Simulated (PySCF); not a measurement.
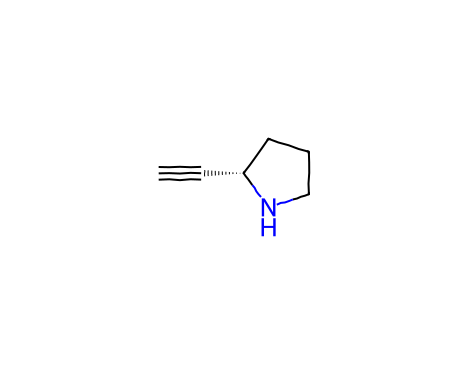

The geometry was computed by an optimisation with GFN2-xTB. No frequency run is at hand to confirm it as a minimum. Properties computed with ωB97X-D/def2-SVPD, gas phase (PySCF 2.14.0). Excitations: vertical, linear response.

> What is the dipole moment?

0.62 D.

> Give the brightest of the 8 lowest singlets at this level.

7.30 eV.

> Estimate the HOMO energy (Kohn–Sham orbital).

−8.51 eV.

> What is the mean static polarisability?

73.3 bohr³.

The TDDFT wB97X-D/def2-SVPD run behind this (16 atoms in its input) took 36 s of wall time on one thread (processor not recorded).
